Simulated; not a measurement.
# TiH2: from a guess to a relaxed structure, part 2 of 2

The task: take a trial cell of TiH2 to zero force and stress.

DFT PBE, scalar-relativistic, plane waves, PAW.

## (4) Spin check on a coarse mesh

File input.yaml:

```yaml
crystal:
  lattice:
    - [-1.5394727964, 1.5394727964, 2.2808152579]
    - [1.5394727964, -1.5394727964, 2.2808152579]
    - [1.5394727964, 1.5394727964, -2.2808152579]
  atoms:
    - { symbol: Ti, position: [0.5, 0.5, 0.0], spin: 1.0 }
    - { symbol: H, position: [0.75, 0.25, 0.5] }
    - { symbol: H, position: [0.25, 0.75, 0.5] }
basis:
  ecutwfc: 420
kpoints:
  mp_grid: { grid: [8, 8, 8] }
hamiltonian:
  xc: pbe
scf:
  occupations: { method: gaussian, width: 0.1 }
  lower_state_search: "off"
output:
  forces: true
  stress: true
  eigenvalues: true
  populations: true
magnetization:
  spin_polarized: true
```

Started as:

```
> dft run input.yaml --threads 1 --pin off --max-ram 2560MiB --backend cpu --events-out ev --progress --plain --runs-dir out
```

What it wrote (excerpt; [...] marks lines left out):

```text
[...]
SCF converged after 17 iterations
Magnetization: 0.0000 μB (7.0000 up, 7.0000 down)
Absolute magnetization: 0.0000 μB (∫|ρ↑−ρ↓|, with the PAW one-centre terms)
Spin contamination: 0.0000 ħ² per cell (⟨S²⟩ above its minimum at these occupations)
Per-site moments (μB) at R_I (Å): [(7.206079146445405e-7, 0.7902907978993439), (3.523630023123742e-8, 0.7902907978993439), (3.523630014019175e-8, 0.7902907978993439)]
Free energy (F): -2532.892908 eV
[...]
E sigma→0 (E₀):  -2532.888199 eV
Entropy (-TS):   -0.009418 eV (-3.139 meV/atom)
Fermi energy:    12.033970 eV
[...]
--- Forces (eV/Å), atoms counted from 1 ---
  atom   1  Ti     0.00000000     0.00000000     0.00000000
  atom   2  H      0.00000000     0.00000000    -0.00000000
  atom   3  H      0.00000000    -0.00000000     0.00000000
[...]
--- Stress (GPa, compression-positive) ---
       -0.077256       0.000000       0.000000
        0.000000      -0.077256      -0.000000
        0.000000       0.000000      -0.123454
  P = ⅓ Tr σ = -0.0927 GPa (-0.927 kbar)
--- Band table (eV; the first three rows and the last of 118) ---
  k-point 0 ↑: bands = ["-45.2144", "-21.3100", "-21.2857", "-21.2857", "1.4584", "11.5885", "11.8411", "11.8411", "12.5151", "13.3069", "13.6943", "26.1966"]
[...]
--- Löwdin populations: 3 sites ---
  site symbol       q [e]    m [muB]
     0     Ti     11.4818     0.0000
     1      H      1.2164     0.0000
     2      H      1.2164     0.0000
  spilling = 0.006095 (of n_electrons = 14.000000)
```

Run time: 4 s. Hardware: 1 thread of Arm Neoverse V2, shared host; peak memory 0.28 GiB.

Per atom:

```
atom  Löwdin electrons
 Ti1             11.48
  H2              1.22
  H3              1.22
```

The same cell is solved with trial moments on Ti. The largest site moment that stays is 0.00 μB and the cell's total 0.00 μB. The workflow keeps spin only above 0.25 μB on a site, so the next run goes without spin.

## (5) Final relaxation

The end of the coarse run is made exact in the group found at a tolerance of 0.06 Å and reduced to its primitive cell, now 3 atoms.

File input.yaml:

```yaml
crystal:
  lattice:
    - [-1.5394727964, 1.5394727964, 2.2808152579]
    - [1.5394727964, -1.5394727964, 2.2808152579]
    - [1.5394727964, 1.5394727964, -2.2808152579]
  atoms:
    - { symbol: Ti, position: [0.5, 0.5, 0.0] }
    - { symbol: H, position: [0.75, 0.25, 0.5] }
    - { symbol: H, position: [0.25, 0.75, 0.5] }
basis:
  ecutwfc: 420
kpoints:
  mp_grid: { grid: [20, 20, 20] }
hamiltonian:
  xc: pbe
scf:
  occupations: { method: gaussian, width: 0.1 }
output:
  forces: true
  stress: true
  eigenvalues: true
  write_density: true
  write_potential: true
  elf: true
  volumetric_format: npy
relax:
  adjacent_minimum: "off"
  f_tol: 0.01
  max_steps: 80
  cell: { stress_tol: 0.05 }
```

Started as:

```
> dft run input.yaml --threads 1 --pin off --max-ram 2560MiB --backend cpu --events-out ev --progress --plain --runs-dir out
```

What it wrote:

```text
Warning: RAYON_NUM_THREADS=1 ignored (pool sized by the plan → 1); use --threads N
Engine: dft, aarch64-unknown-linux-gnu
Pseudopotentials: kind: paw
Pseudopotential: Ti, paw, valence charge 12, recommended cutoff 420 eV (normal), Ti.paw
Pseudopotential: H, paw, valence charge 1, recommended cutoff 420 eV (normal), H.paw
Functional definition: PBE
  parameter kappa = 0.804
  parameter beta = 0.06672455060314922
  exchange = pbe_x(kappa = kappa, mu = beta*pi^2/3)
  correlation = pbe_c(beta = beta)
Crystal: 3 atoms, lattice volume = 21.622 Å³
Basis set: ecut = 420 eV, 427 PW (Γ), exchange–correlation on 48×48×48 points (8 copies of the dense FFT grid, shifted against one another)
Bands: 11, of which v1, the nominal top of the filled ones, is band 7 counted from 1 (6 counted from 0)
Symmetry: 16 space group operations
Space group: I4/mmm (ITA 139), of the structure as read, at distance tolerance 2.8e-5 Å
k-points: 641 of 8000
Non-local potential: Ti, projectors of the file, l = 0: 3, l = 1: 2, l = 2: 3, l = 3: 1
Non-local potential: H, projectors of the file, l = 0: 2, l = 1: 1
PAW form: soft (Blöchl's): semilocal exchange-correlation on the pseudo side does not see the compensation charge
PAW one-centre angular grid: Ti, 590 points (default); XC on 64 Gauss nodes
PAW one-centre angular grid: H, 110 points (default); XC on 64 Gauss nodes
Initial density: superposition of atomic densities (neutral atoms: chi_scale 0, normalization atom), corrected by the library's trained network
Initial wavefunctions: pseudopotential atomic-orbital guess
Functional: x = pbe(κ = 0.804, μ = 0.2195149727645171), c = pbe(β = 0.06672455060314922)
SCF iter   1: F=—  HF=-2532.895141 eV  |F-HF|=—  |Δ(HF+E_count)|=         —  Δρ=5.46e-3  dr2=2.75e-3  ethr=1.77e-3  ⟨swp⟩=4.2  Hψ=36576  notcnv=0
preconditioner: auto → none  [metal: Δε(μ)=0.002 eV  Ē_g=6.949 eV  σ=0.100 eV  W_gap=0.01  n_scr=8 (ndim 8)  ℏωp=19.6 eV  f_vac=0.000  D(μ)=1.58/eV (n_scr^D=14)  sad-step TF]
SCF iter   2: F=—  HF=-2532.895091 eV  |F-HF|=—  |Δ(HF+E_count)|=   4.95e-5  Δρ=3.20e-3  dr2=9.87e-4  ethr=1.96e-5  ⟨swp⟩=1.0  Hψ=12179  notcnv=0
SCF iter   3: F=—  HF=-2532.895276 eV  |F-HF|=—  |Δ(HF+E_count)|=   1.85e-4  Δρ=7.57e-4  dr2=1.21e-4  ethr=7.05e-6  ⟨swp⟩=2.4  Hψ=8919  notcnv=0
SCF iter   4: F=—  HF=-2532.895239 eV  |F-HF|=—  |Δ(HF+E_count)|=   3.78e-5  Δρ=2.28e-4  dr2=7.91e-6  ethr=8.65e-7  ⟨swp⟩=2.3  Hψ=10901  notcnv=0
SCF iter   5: F=—  HF=-2532.895231 eV  |F-HF|=—  |Δ(HF+E_count)|=   7.51e-6  Δρ=4.81e-5  dr2=2.80e-7  ethr=5.65e-8  ⟨swp⟩=2.4  Hψ=8870  notcnv=0
SCF iter   6: F=-2532.895231 eV  HF=-2532.895231 eV  |F-HF|=3.50e-11  |Δ(HF+E_count)|=   3.85e-8  Δρ=6.04e-6  dr2=3.49e-9  ethr=7.14e-10  ⟨swp⟩=8.1  Hψ=42237  notcnv=0
SCF 1 converged in 6 iterations: F = -2532.895231 eV  dr2 = 3.49e-9
relax step   1: F+E_penalty+E_count = -2532.89523115 eV  Δ(F+E_penalty+E_count) = +0.000e0 eV  max|allowed force component| = 2.530e-19 eV/Å  Δτ_max = 0.0000 Å  P = -0.112 GPa  Ω = 21.622 Å³  (6 SCF iters, dr2 threshold 1.00e-7 eV, accepted)
Crystal: 3 atoms, lattice volume = 21.593 Å³
Initial density: handed on by an earlier stage of this run
Initial wavefunctions: those handed on with the density
iter 1 solved again at ethr=2.75e-7 eV; its pass at ethr=3.10e-3 eV (dr2=3.84e-5 eV) is discarded
SCF iter   1: F=—  HF=-2532.895525 eV  |F-HF|=—  |Δ(HF+E_count)|=         —  Δρ=7.60e-4  dr2=4.38e-5  ethr=2.75e-7  ⟨swp⟩=2.0  Hψ=44446  notcnv=0
preconditioner: auto → none  [metal: Δε(μ)=0.002 eV  Ē_g=6.968 eV  σ=0.100 eV  W_gap=0.01  n_scr=8 (ndim 8)  ℏωp=19.6 eV  f_vac=0.000  D(μ)=1.48/eV (n_scr^D=14)]
SCF iter   2: F=—  HF=-2532.895519 eV  |F-HF|=—  |Δ(HF+E_count)|=   6.20e-6  Δρ=3.89e-4  dr2=9.82e-6  ethr=2.75e-7  ⟨swp⟩=2.0  Hψ=7775  notcnv=0
SCF iter   3: F=—  HF=-2532.895522 eV  |F-HF|=—  |Δ(HF+E_count)|=   3.09e-6  Δρ=1.72e-4  dr2=5.62e-6  ethr=7.01e-8  ⟨swp⟩=2.1  Hψ=10730  notcnv=0
SCF iter   4: F=-2532.895520 eV  HF=-2532.895520 eV  |F-HF|=2.75e-9  |Δ(HF+E_count)|=   1.77e-6  Δρ=1.41e-5  dr2=1.52e-8  ethr=1.51e-9  ⟨swp⟩=5.9  Hψ=38784  notcnv=0
SCF 2 converged in 4 iterations: F = -2532.895520 eV  dr2 = 1.52e-8
relax step   2: F+E_penalty+E_count = -2532.89551985 eV  Δ(F+E_penalty+E_count) = -2.887e-4 eV  max|allowed force component| = 5.421e-19 eV/Å  Δτ_max = 0.0000 Å  P = +0.039 GPa  Ω = 21.593 Å³  energy of the carried Pulay correction = +3.936e-5 eV  (4 SCF iters, dr2 threshold 2.11e-7 eV, accepted)
Crystal: 3 atoms, lattice volume = 21.590 Å³
iter 1 solved again at ethr=9.01e-7 eV; its pass at ethr=3.10e-3 eV (dr2=1.26e-4 eV) is discarded
SCF iter   1: F=—  HF=-2532.895641 eV  |F-HF|=—  |Δ(HF+E_count)|=         —  Δρ=1.38e-3  dr2=1.37e-4  ethr=9.01e-7  ⟨swp⟩=2.0  Hψ=45963  notcnv=0
preconditioner: auto → none  [metal: Δε(μ)=0.003 eV  Ē_g=6.965 eV  σ=0.100 eV  W_gap=0.02  n_scr=8 (ndim 8)  ℏωp=19.6 eV  f_vac=0.000  D(μ)=1.30/eV (n_scr^D=14)]
SCF iter   2: F=—  HF=-2532.895639 eV  |F-HF|=—  |Δ(HF+E_count)|=   1.55e-6  Δρ=7.00e-4  dr2=3.01e-5  ethr=9.01e-7  ⟨swp⟩=1.0  Hψ=7051  notcnv=0
SCF iter   3: F=—  HF=-2532.895644 eV  |F-HF|=—  |Δ(HF+E_count)|=   5.34e-6  Δρ=6.17e-5  dr2=4.91e-7  ethr=2.15e-7  ⟨swp⟩=1.0  Hψ=7061  notcnv=0
SCF iter   4: F=—  HF=-2532.895644 eV  |F-HF|=—  |Δ(HF+E_count)|=   2.89e-8  Δρ=3.16e-5  dr2=2.05e-7  ethr=1.42e-9  ⟨swp⟩=8.9  Hψ=47733  notcnv=0
SCF iter   5: F=-2532.895644 eV  HF=-2532.895644 eV  |F-HF|=1.84e-9  |Δ(HF+E_count)|=   6.52e-8  Δρ=5.74e-6  dr2=4.13e-9  ethr=1.42e-9  ⟨swp⟩=8.3  Hψ=43042  notcnv=0
SCF 3 converged in 5 iterations: F = -2532.895644 eV  dr2 = 4.13e-9
relax step   3: F+E_penalty+E_count = -2532.89564425 eV  Δ(F+E_penalty+E_count) = -1.244e-4 eV  max|allowed force component| = 2.168e-19 eV/Å  Δτ_max = 0.0000 Å  P = -0.020 GPa  Ω = 21.590 Å³  energy of the carried Pulay correction = +4.873e-5 eV  (5 SCF iters, dr2 threshold 1.98e-7 eV, accepted)
Crystal: 3 atoms, lattice volume = 21.591 Å³
iter 1 solved again at ethr=8.78e-8 eV; its pass at ethr=3.10e-3 eV (dr2=1.23e-5 eV) is discarded
SCF iter   1: F=—  HF=-2532.895674 eV  |F-HF|=—  |Δ(HF+E_count)|=         —  Δρ=4.44e-4  dr2=1.48e-5  ethr=8.78e-8  ⟨swp⟩=2.1  Hψ=44613  notcnv=0
preconditioner: auto → none  [metal: Δε(μ)=0.005 eV  Ē_g=6.966 eV  σ=0.100 eV  W_gap=0.03  n_scr=8 (ndim 8)  ℏωp=19.6 eV  f_vac=0.000  D(μ)=1.36/eV (n_scr^D=14)]
SCF iter   2: F=—  HF=-2532.895668 eV  |F-HF|=—  |Δ(HF+E_count)|=   6.49e-6  Δρ=2.25e-4  dr2=3.15e-6  ethr=8.78e-8  ⟨swp⟩=1.0  Hψ=7051  notcnv=0
SCF iter   3: F=—  HF=-2532.895668 eV  |F-HF|=—  |Δ(HF+E_count)|=   5.33e-7  Δρ=2.46e-5  dr2=8.67e-8  ethr=2.25e-8  ⟨swp⟩=1.0  Hψ=7082  notcnv=0
SCF iter   4: F=-2532.895668 eV  HF=-2532.895668 eV  |F-HF|=2.79e-8  |Δ(HF+E_count)|=   1.38e-8  Δρ=1.21e-5  dr2=2.98e-8  ethr=3.75e-10  ⟨swp⟩=8.4  Hψ=43266  notcnv=0
SCF 4 converged in 4 iterations: F = -2532.895668 eV  dr2 = 2.98e-8
relax step   4: F+E_penalty+E_count = -2532.89566840 eV  Δ(F+E_penalty+E_count) = -2.415e-5 eV  max|allowed force component| = 1.084e-19 eV/Å  Δτ_max = 0.0000 Å  P = -0.000 GPa  Ω = 21.591 Å³  energy of the carried Pulay correction = +4.521e-5 eV  (4 SCF iters, dr2 threshold 5.24e-8 eV, accepted)
Initial wavefunctions: pseudopotential atomic-orbital guess (no wavefunctions were taken with the density)
iter 1 solved again at ethr=2.08e-9 eV; its pass at ethr=3.10e-3 eV (dr2=2.92e-7 eV) is discarded
SCF iter   1: F=—  HF=-2532.895633 eV  |F-HF|=—  |Δ(HF+E_count)|=         —  Δρ=1.12e-4  dr2=1.01e-7  ethr=2.08e-9  ⟨swp⟩=3.0  Hψ=55872  notcnv=0
preconditioner: auto → none  [metal: Δε(μ)=0.005 eV  Ē_g=6.965 eV  σ=0.100 eV  W_gap=0.03  n_scr=8 (ndim 8)  ℏωp=19.6 eV  f_vac=0.000  D(μ)=1.36/eV (n_scr^D=14)]
SCF iter   2: F=—  HF=-2532.895633 eV  |F-HF|=—  |Δ(HF+E_count)|=   2.42e-7  Δρ=5.59e-5  dr2=2.32e-8  ethr=7.23e-10  ⟨swp⟩=3.0  Hψ=11793  notcnv=0
SCF iter   3: F=—  HF=-2532.895635 eV  |F-HF|=—  |Δ(HF+E_count)|=   1.92e-6  Δρ=2.45e-5  dr2=5.08e-9  ethr=1.66e-10  ⟨swp⟩=2.8  Hψ=10427  notcnv=0
SCF iter   4: F=-2532.895635 eV  HF=-2532.895635 eV  |F-HF|=1.09e-11  |Δ(HF+E_count)|=   4.51e-7  Δρ=2.91e-7  dr2=5.35e-12  ethr=1.00e-12  ⟨swp⟩=4.4  Hψ=32263  notcnv=0
SCF 5 converged in 4 iterations: F = -2532.895635 eV  dr2 = 5.35e-12
relax step   5: F+E_penalty+E_count = -2532.89563533 eV  Δ(F+E_penalty+E_count) = +3.307e-5 eV  max|allowed force component| = 1.446e-19 eV/Å  Δτ_max = 0.0000 Å  P = -0.001 GPa  Ω = 21.591 Å³  stress off target by 2.85e-2 GPa  SCF on the basis re-selected at this cell (its energy is not comparable with the rows above)  (4 SCF iters)
basis re-selected at this cell: Δ(F+E_penalty+E_count) = +3.307e-5 eV, ΔP = -0.001 GPa vs the last step (what re-selecting the basis moved, of the pressure what is left beyond the Pulay correction that the steps carried, after the strain that the cell walked since its last selection, with what the two solves' SCF thresholds leave and, on support functions, any second-order correction that the steps lacked; it is no measure of the basis error at this ecutwfc). This SCF's stress stands 2.85e-2 GPa from its target on what of the cell is left free (relax.cell.stress_tol is 5.00e-2 GPa) and its largest allowed force component is 1.45e-19 eV/Å (relax.f_tol is 1.00e-2 eV/Å): within both
SCF converged after 4 iterations
Free energy (F): -2532.895635 eV
Harris-Foulkes:  -2532.895635 eV  (|F-HF|=1.09e-11)
Internal energy: -2532.888855 eV  (E = F + TS)
E sigma→0 (E₀):  -2532.892245 eV
Entropy (-TS):   -0.006781 eV (-2.260 meV/atom)
Fermi energy:    12.039889 eV
--- Per-component energies (eV) ---
  E_band       = -173.357602
  E_kinetic    = 302.551789
  E_local      = -879.986434  (includes V_loc(G=0)·N_el)
  E_nonlocal   = 10.422887
  E_hartree    = 356.695534
  E_xc         = -117.255015
  E_vxc        = -147.705553  (∫ρ·V_xc dr)
  E_paw        = -1048.594616  (= ΣΔE_a)
  E_vpaw       = -172.029026  (= ΣTr[D̂ρ^β])
  E_aug_tail   = -0.002374  (compensation charges beyond the density's cutoff)
  E_ewald      = -1156.720626
  E_smearing   = -0.006781  (= −TS)
  E_closure    = -0.000000  (closes the sum)
  Σ components = -2532.895635   (vs F -2532.895635, Δ=0.00e0)
--- Forces (eV/Å), atoms counted from 1 ---
  atom   1  Ti     0.00000000     0.00000000    -0.00000000
  atom   2  H      0.00000000     0.00000000     0.00000000
  atom   3  H      0.00000000     0.00000000     0.00000000
  max |Σ_I F_I| component: 2.17e-19 eV/Å
--- Stress (GPa, compression-positive) ---
       -0.015901       0.000000       0.000000
        0.000000      -0.015901       0.000000
        0.000000       0.000000       0.028463
  P = ⅓ Tr σ = -0.0011 GPa (-0.011 kbar)
--- Band table (eV; the first three rows and the last of 641) ---
  k-point 0: bands = ["-45.1940", "-21.2976", "-21.2593", "-21.2593", "1.4699", "11.5643", "11.8914", "11.8914", "12.5568", "13.2575", "13.7719"]
  k-point 1: bands = ["-45.1920", "-21.3005", "-21.2698", "-21.2635", "1.5565", "11.0741", "11.6087", "11.9222", "13.2680", "13.4210", "13.7226"]
  k-point 2: bands = ["-45.1862", "-21.3089", "-21.2999", "-21.2758", "1.8128", "10.0677", "11.7418", "12.0157", "13.2572", "13.6107", "14.5615"]
  k-point 640: bands = ["-45.1258", "-21.6826", "-21.3691", "-21.3691", "6.2766", "6.4117", "8.9711", "14.4353", "14.4353", "14.4709", "18.5810"]
--- Relaxed structure (4 steps of the walk, 4 accepted, 1 SCFs on fresh bases) ---
  F+E_penalty+E_count = -2532.89563533 eV   max|allowed force component| = 1.446e-19 eV/Å   (the final SCF, on the basis selected at the relaxed cell)
  cell:  # Å, volume = 21.5915 Å³
    - [-1.5317363495965037, 1.5317363495965037, 2.300671829684736]
    - [1.5317363495965037, -1.5317363495965037, 2.300671829684736]
    - [1.5317363495965037, 1.5317363495965037, -2.300671829684736]
  atoms:
    - { symbol: Ti, position: [0.5, 0.5, 8.784851686782798e-36] }
    - { symbol: H, position: [0.75, 0.25000000000000006, 0.5] }
    - { symbol: H, position: [0.25000000000000006, 0.75, 0.5] }
```

Run time: 46 s. Hardware: 1 thread of Arm Neoverse V2, shared host; peak memory 0.47 GiB.

Relaxation path:

```
step  energy from step 1 (eV/cell)  largest force component (eV/Å)  pressure (GPa)  volume (Å³)
   1                        0.0000                          0.0000           -0.11        21.62
   2                       -0.0003                          0.0000            0.04        21.59
   3                       -0.0004                          0.0000           -0.02        21.59
   4                       -0.0004                          0.0000            0.00        21.59
   5                       -0.0004                          0.0000            0.00        21.59
```

Step 1 is the start. Step 5 repeats the geometry before it on a plane-wave basis chosen anew for that cell, so its energy need not be comparable with the rows above.

Lengths and angles in the start's conventional setting:

|  | before | after | change |
| --- | --- | --- | --- |
| a (Å) | 3.079 | 3.063 | -0.5 % |
| b (Å) | 3.079 | 3.063 | -0.5 % |
| c (Å) | 4.562 | 4.601 | +0.9 % |
| volume (Å³/atom) | 7.21 | 7.20 | -0.1 % |
| shortest distance (Å) | 1.916 | 1.916 | 0.0 % |
| space group (0.01 Å) | I4/mmm | I4/mmm | same |

Forces and stress were held to the start's 16 operations: a distortion of lower symmetry was not tested.

Axes a, b and c in the maps are those of this run's conventional cell (a, b, c = 3.063, 3.063, 4.601 Å).

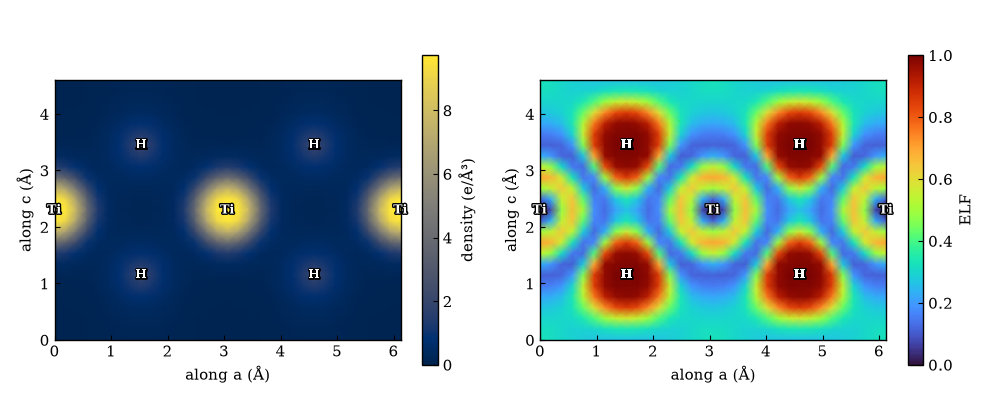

Density (left) and ELF (right) in a lattice plane of the grid's cell (edges 3.06 and 4.60 Å, at 0.000 of the third edge), which holds Ti and H. Only atoms in the plane are labelled. Both are smooth fields of the valence electrons: close to the nuclei they are not physical.

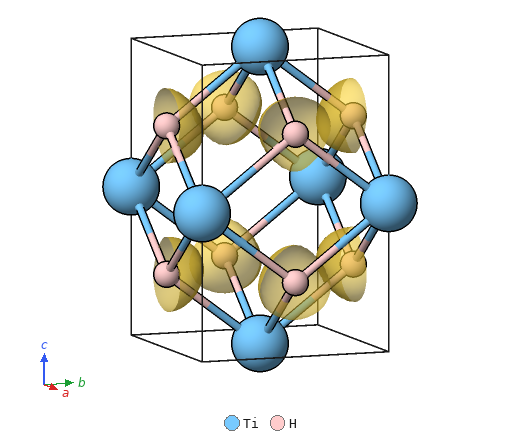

Surface of ELF = 0.85, drawn in one cell.

Outside the cores ELF peaks at 1.00 at H.

## (6) What came out

This closing draws on all 2 parts. Changes of volume or cell count from the first structure of part 1.

```
                                                              quantity                                                                      value
                                symmetry at the end (tolerance 0.05 Å)                                               space group I4/mmm (No. 139)
                                                     conventional cell  a = 3.063 Å, b = 3.063 Å, c = 4.601 Å, α = 90.00°, β = 90.00°, γ = 90.00°
                                                                volume                                                               7.20 Å³/atom
energy over the elements (uncorrected; H, N, O, F and Cl as molecules)                                                              -0.49 eV/atom
                                                       gap on the mesh                                                               none (metal)
```

The symmetry goes from space group P4_2mc (No. 105) to space group I4/mmm (No. 139), and the volume per atom shrinks by 36.0 % from the first guess. It lies below the elements, which doesn't yet make it stable: competing phases were not computed in this session. No finished test with a distortion of lower symmetry is shown, so the end may be a saddle point. Other magnetic orders were not searched.
